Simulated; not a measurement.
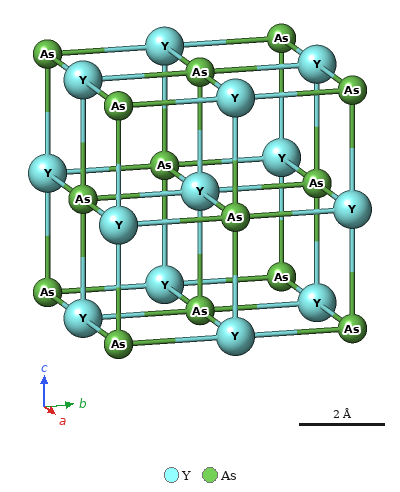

Fig. 1: The structure (ball-and-stick view of the cell 4 times as large as that of the calculation, set on its symmetry axes, seen slightly off an axis).

# Single-point calculation, with input and output: YAs

YAs (Fm-3m, 2 atoms in the cell), computed with DFT PBEsol, scalar-relativistic, plane waves, PAW, no spin polarisation.

The input:
```yaml
crystal:
  lattice:
    - [0.0, 2.9026109979, 2.9026109979]
    - [2.9026109979, 0.0, 2.9026109979]
    - [2.9026109979, 2.9026109979, 0.0]
  atoms:
    - { symbol: "Y", position: [0.5, 0.5, 0.5] }
    - { symbol: As, position: [0.0, 0.0, 0.0] }
basis:
  ecutwfc: 420
  ecutrho_ratio: 4
kpoints:
  mp_grid: { grid: [10, 10, 10] }
hamiltonian:
  xc: pbesol
scf:
  occupations: { method: gaussian, width: 0.05 }
output:
  forces: true
  stress: true
  eigenvalues: true
```

Launch command:
```bash
dft run input.yaml --threads 8 --pin off --max-ram 15360MiB --backend cpu --events-out ev --progress --plain --runs-dir out
```

The program's output:
```
Engine: dft, x86_64-unknown-linux-gnu
Pseudopotentials: kind: paw
Pseudopotential: Y, paw, valence charge 11, recommended cutoff 420 eV (normal), Y.paw
Pseudopotential: As, paw, valence charge 15, recommended cutoff 420 eV (normal), As.paw
Functional definition: PBEsol
  exchange = pbesol_x
  correlation = pbesol_c
Crystal: 2 atoms, lattice volume = 48.910 Å³
Basis set: ecut = 420 eV, 941 PW (Γ), exchange–correlation on 60×60×60 points (8 copies of the dense FFT grid, shifted against one another)
Bands: 17, of which v1, the nominal top of the filled ones, is band 13 counted from 1 (12 counted from 0)
Symmetry: 48 space group operations
Space group: Fm-3m (ITA 225), of the structure as read, at distance tolerance 3.7e-5 Å
k-points: 47 of 1000
Non-local potential: Y, projectors of the file, l = 0: 3, l = 1: 2, l = 2: 2, l = 3: 1
Non-local potential: As, projectors of the file, l = 0: 2, l = 1: 2, l = 2: 3, l = 3: 1
PAW form: soft (Blöchl's): semilocal exchange-correlation on the pseudo side does not see the compensation charge
PAW frozen core: Y, regenerated for the run's functional, and the local potential with it (the file was generated under x = pbe(κ = 0.804, μ = 0.2195149727645171), c = pbe(β = 0.06672455060314922))
PAW frozen core: As, regenerated for the run's functional, and the local potential with it (the file was generated under x = pbe(κ = 0.804, μ = 0.2195149727645171), c = pbe(β = 0.06672455060314922))
PAW one-centre angular grid: Y, 590 points (default); XC on 64 Gauss nodes
PAW one-centre angular grid: As, 590 points (default); XC on 64 Gauss nodes
Initial density: superposition of atomic densities (neutral atoms: chi_scale 0, normalization atom), corrected by the library's trained network
Initial wavefunctions: pseudopotential atomic-orbital guess
Functional: x = pbesol(κ = 0.804, μ = 0.12345679012345678), c = pbesol(β = 0.046)
SCF iter   1: F=—  HF=-8611.271785 eV  |F-HF|=—  |Δ(HF+E_count)|=         —  Δρ=1.99e-3  dr2=1.81e-3  ethr=1.77e-3  ⟨swp⟩=5.9  Hψ=3734  notcnv=0
preconditioner: auto → none  [insulator: Δε(μ)=0.083 eV  Ē_g=7.382 eV  σ=0.050 eV  W_gap=0.54  n_scr=14 (ndim 8)  ℏωp=15.0 eV  f_vac=0.000  D(μ)=0.40/eV (n_scr^D=0)  ε∞_Penn≈5.1]
SCF iter   2: F=—  HF=-8611.270680 eV  |F-HF|=—  |Δ(HF+E_count)|=   1.11e-3  Δρ=8.66e-4  dr2=1.87e-4  ethr=6.98e-6  ⟨swp⟩=2.0  Hψ=1737  notcnv=0
SCF iter   3: F=—  HF=-8611.270675 eV  |F-HF|=—  |Δ(HF+E_count)|=   4.43e-6  Δρ=4.21e-4  dr2=5.42e-5  ethr=7.19e-7  ⟨swp⟩=3.0  Hψ=1369  notcnv=0
SCF iter   4: F=—  HF=-8611.270678 eV  |F-HF|=—  |Δ(HF+E_count)|=   2.74e-6  Δρ=1.06e-4  dr2=2.87e-6  ethr=2.09e-7  ⟨swp⟩=2.0  Hψ=980  notcnv=0
iter 5 did not close the SCF: its close was put off for the readings that it lacked (scf_convergence_deferred on its scf_iter line)
SCF iter   5: F=-8611.270678 eV  HF=-8611.270678 eV  |F-HF|=1.21e-8  |Δ(HF+E_count)|=   3.02e-7  Δρ=1.25e-5  dr2=3.19e-8  ethr=1.10e-8  ⟨swp⟩=2.0  Hψ=971  notcnv=0
SCF iter   6: F=-8611.270678 eV  HF=-8611.270678 eV  |F-HF|=1.76e-10  |Δ(HF+E_count)|=   1.62e-8  Δρ=2.85e-6  dr2=1.11e-9  ethr=1.23e-10  ⟨swp⟩=1.9  Hψ=2468  notcnv=0
SCF 1 converged in 6 iterations: F = -8611.270678 eV  dr2 = 1.11e-9
  greatest PAW one-centre occupation: 0.999 electrons in one spin orbital (limit 2), on the As atom at site 1 (counted from 0), in its partial waves of l = 2
SCF converged after 6 iterations
Free energy (F): -8611.270678 eV
Harris-Foulkes:  -8611.270678 eV  (|F-HF|=1.76e-10)
Internal energy: -8611.270183 eV  (E = F + TS)
E sigma→0 (E₀):  -8611.270431 eV
Entropy (-TS):   -0.000496 eV (-0.248 meV/atom)
Fermi energy:    10.464797 eV
--- Per-component energies (eV) ---
  E_band       = -323.404416
  E_kinetic    = 409.476267
  E_local      = -2332.911391  (includes V_loc(G=0)·N_el)
  E_nonlocal   = -617.302325
  E_hartree    = 1160.225236
  E_xc         = -251.900307
  E_vxc        = -279.429306  (∫ρ·V_xc dr)
  E_paw        = -4566.513270  (= ΣΔE_a)
  E_vpaw       = 176.311569  (= ΣTr[D̂ρ^β])
  E_aug_tail   = 0.000011  (compensation charges beyond the density's cutoff)
  E_ewald      = -2413.459606
  E_core_change = 1.115201  (= ΣΔE_core)
  E_smearing   = -0.000496  (= −TS)
  E_closure    = 0.000000  (closes the sum)
  Σ components = -8611.270678   (vs F -8611.270678, Δ=0.00e0)
--- Forces (eV/Å), atoms counted from 1 ---
  atom   1  Y      0.00000000    -0.00000000    -0.00000000
  atom   2  As    -0.00000000     0.00000000    -0.00000000
  max |Σ_I F_I| component: 2.71e-29 eV/Å
--- Stress (GPa, compression-positive) ---
       -2.273136      -0.000000       0.000000
       -0.000000      -2.273136      -0.000000
        0.000000       0.000000      -2.273136
  P = ⅓ Tr σ = -2.2731 GPa (-22.731 kbar)
--- Band table (eV; the first three rows and the last of 47) ---
  k-point 0: bands = ["-31.8251", "-23.9681", "-23.9681", "-23.9534", "-23.9534", "-23.9534", "-11.7941", "-11.7941", "-11.7941", "-0.5008", "10.9631", "10.9631", "10.9631", "11.8319", "11.8319", "11.8319", "12.6140"]
  k-point 1: bands = ["-31.8238", "-23.9682", "-23.9682", "-23.9534", "-23.9534", "-23.9534", "-11.8152", "-11.7953", "-11.7953", "-0.3901", "9.9878", "10.3817", "10.3817", "12.0440", "12.0440", "12.1488", "13.3137"]
  k-point 2: bands = ["-31.8206", "-23.9684", "-23.9684", "-23.9534", "-23.9532", "-23.9532", "-11.8697", "-11.7986", "-11.7986", "-0.0824", "8.5887", "9.5889", "9.5889", "12.3740", "12.4722", "12.4722", "14.6362"]
  k-point 46: bands = ["-31.8086", "-23.9682", "-23.9665", "-23.9533", "-23.9527", "-23.9520", "-11.9278", "-11.8965", "-11.8665", "0.6718", "7.9074", "8.2685", "8.2857", "12.5006", "13.8504", "14.2101", "14.9289"]
```

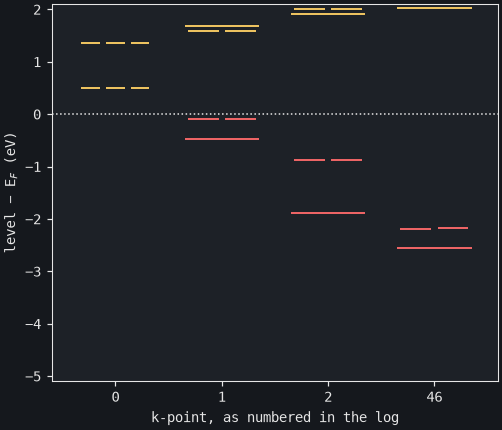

Fig. 2: Kohn–Sham levels near the Fermi level (dotted) at the few k-points that the log prints; levels within 0.02 eV of each other stand side by side. The system is metallic on the full mesh.

Summary:

| quantity | value |
| --- | --- |
| outcome | converged |
| space group (tolerance 0.01 Å) | Fm-3m (225) |
| electrons treated | 26 |
| free energy | −8611.2707 eV |
| Fermi energy | 10.465 eV |
| gap on the k-point mesh | none (metallic) |
| pressure | −2.27 GPa |
| largest force (length of the vector) | under 0.001 eV/Å |
| hardware | 8 threads of AMD EPYC (Zen 5), 32 GiB of memory available, shared host |
| peak memory | 0.45 GiB |

Timing: the PBEsol single point behind this (2 atoms in its input) needed 0.25 s on 8 threads of AMD EPYC 9R45 (Zen 5). The machine was shared, so the time is rough. The program was a development build.
